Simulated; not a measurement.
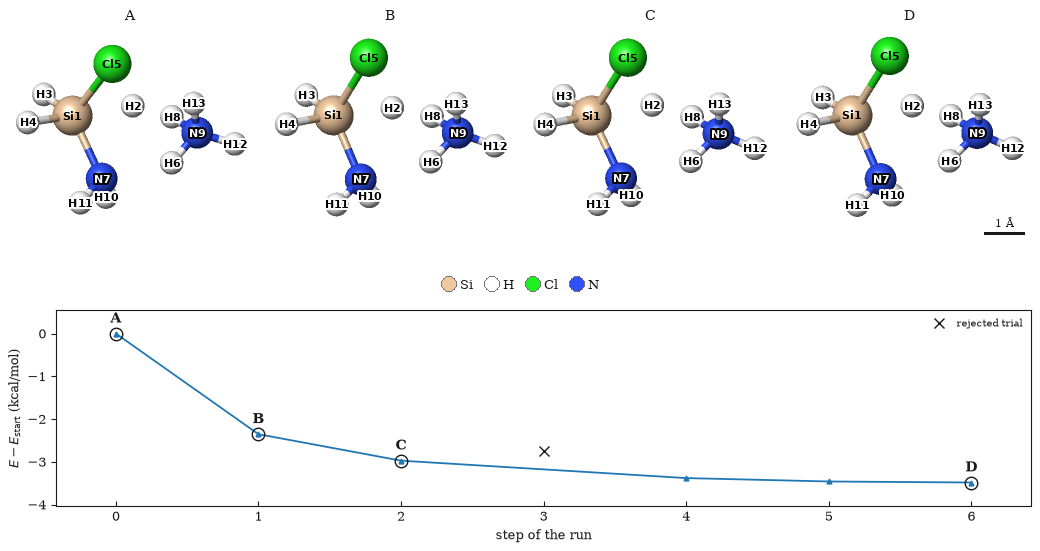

Frames of a constrained relaxation of SiN₂H₉Cl, marked on the history of the run. The picture is a ball-and-stick view, seen face on.

The reaction that was planned forms Si1–N7, H6–N9, H2–H8 and breaks Si1–H2, H6–N7, H8–N9 (atoms numbered from 1 in input order).

Method: RKS PBE0-D4/def2-SVP.

Input file:
```yaml
crystal:
  periodic: [false, false, false]
  atoms:
    - {symbol: Si, position_ang: [-1.186400, -0.598400, 0.603900]}
    - {symbol: H, position_ang: [-0.161200, -1.176600, -0.968200]}
    - {symbol: H, position_ang: [-1.818400, -1.895200, 0.426800]}
    - {symbol: H, position_ang: [-1.972300, -0.110200, 1.782800]}
    - {symbol: Cl, position_ang: [-1.789800, 0.993900, -0.606400]}
    - {symbol: H, position_ang: [1.173300, 0.825500, -0.164300]}
    - {symbol: N, position_ang: [0.441300, -0.227900, 1.206500]}
    - {symbol: H, position_ang: [0.540100, -0.217100, -1.280300]}
    - {symbol: N, position_ang: [1.065400, 0.838600, -1.197700]}
    - {symbol: H, position_ang: [1.042600, -1.037500, 1.187300]}
    - {symbol: H, position_ang: [0.437300, 0.117800, 2.156600]}
    - {symbol: H, position_ang: [1.918800, 0.998700, -1.720200]}
    - {symbol: H, position_ang: [0.309300, 1.488400, -1.426700]}
basis:
  gaussian: {orbitals: def2-SVP}
hamiltonian: {xc: pbe0, dispersion: d4}
relax: {f_tol: 0.04, max_steps: 150, escape_saddle: false, constraints: [{distance: [0, 6]}, {distance: [5, 8]}, {distance: [1, 7]}, {distance: [0, 1]}, {distance: [5, 6]}, {distance: [7, 8]}]}
```

Command:
```bash
dft run in.yaml --threads 8 --pin off --events-out ev --progress --plain --max-ram 19148MiB
```

Q: What happens along the run?

A: Over 5 accepted moves (6 points after the start) the energy falls by 3.48 kcal/mol. Largest force component left free by the constraints: 0.78 eV/Å at the start, 0.037 eV/Å at the end. The line search rejected the trial step at point 3 of the run, counted from 0. The largest move after the best rigid fit is that of Cl5, 0.22 Å. By element the largest moves are Cl 0.22 Å, H 0.18 Å, Si 0.04 Å, N 0.03 Å. Among the contacts that change: Si1–Cl5 2.089 → 2.147 Å, Si1–H3 1.453 → 1.494 Å, Si1–H4 1.499 → 1.516 Å, N7–H10 1.009 → 1.019 Å. Bond angles that change, for instance: Cl5–Si1–N7 107.6° → 114.8°, H3–Si1–N7 128.8° → 123.4°, H8–N9–H13 102.9° → 107.4°. From step 0 to 1: Cl5 moves most (0.19 Å), energy −2.35 kcal/mol. From step 1 to 2: H atoms move most (0.09 Å), energy −0.62 kcal/mol. From step 2 to 6: H4 moves most (0.11 Å), energy −0.51 kcal/mol.

The PBE0-D4/def2-SVP run behind this (13 atoms in its input) took 9 s of wall time on 8 threads of Arm Neoverse V1. The host was shared with other jobs. The program was a development build.
